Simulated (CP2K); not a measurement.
# O 1s spectrum of butanone

The O K edge of one free molecule of butanone (C₄H₈O), computed by linear-response time-dependent DFT in CP2K (PBE with 45 % exact exchange, aug-cc-pVDZ basis) at a relaxed geometry; the core level is corrected by the GW2X method. Each line is drawn as a Gaussian of 0.5 eV full width. The dashed line marks the ionisation threshold.

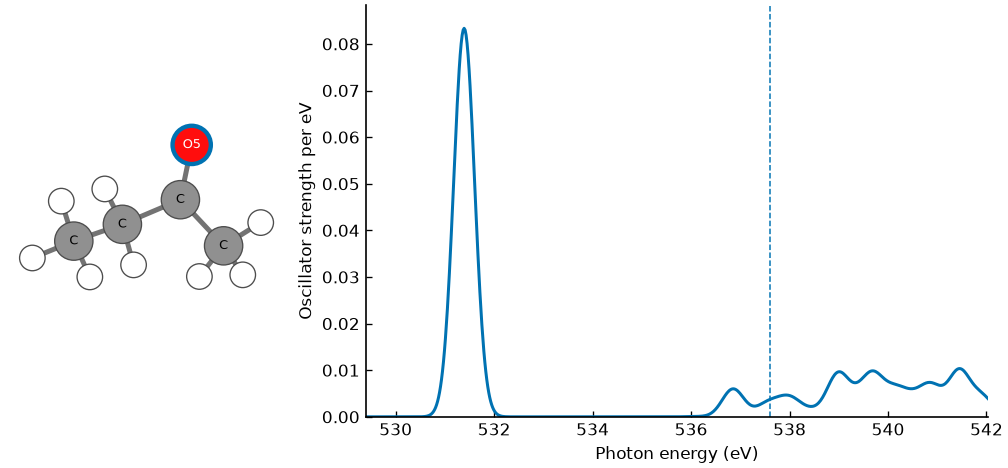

The first maximum lies at 531.4 eV, 6.2 eV below the threshold at 537.6 eV. Measured lines are widened by vibrations, which aren't included, and lines and thresholds may lie up to about 3 eV away. Lines above the threshold stand for a continuum and depend on the basis set.

Measured cost: 25 s on 2 threads of Arm Neoverse V1, shared host (CP2K, core-level spectrum, PBEh(45%), all-electron, C4H8O, 13 atoms, basis aug-cc-pVDZ).
